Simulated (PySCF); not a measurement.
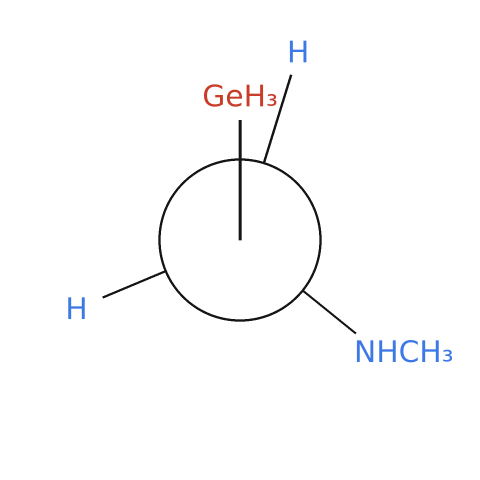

A Newman projection along the O–Si bond, oxygen in front; angles are drawn as computed, but eclipsed bonds slightly apart. The geometry was computed by an optimisation with PBE0-D3(BJ)/def2-SVP. No frequency run is at hand to confirm it as a minimum.

**Which molecule is it?**

CH9GeNOSi, CN[SiH2][O][GeH3]

**What is the torsion angle from the front GeH3 to the back NHCH3? The sign is positive where the front bond must turn clockwise to cover the back bond.**

129°, anticlinal.

Time and hardware: the PBE0-D3(BJ)/def2-SVP geometry optimisation behind this (14 atoms in its input) needed 4.3 min of wall time on one thread of Arm Neoverse V1, with a peak memory of 0.55 GiB. The host was shared with other jobs.
